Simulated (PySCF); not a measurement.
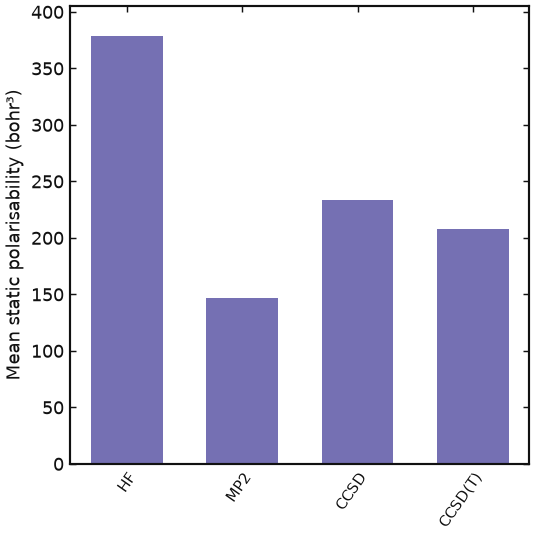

The mean static polarisability of Ag⁻ ([Kr] 4d¹⁰ 5s²) across levels of theory. Finite fields; PySCF, aug-cc-pwCVDZ-PP with a 28-electron core potential, unrestricted single determinants, no spin-orbit coupling. 8 core electrons frozen.

### Summarise the spread and list the values.

The values run from 147 bohr³ (MP2) to 379 bohr³ (HF).

```csv
Method,Mean static polarisability (bohr³)
HF,379
MP2,147
CCSD,233
CCSD(T),208
```
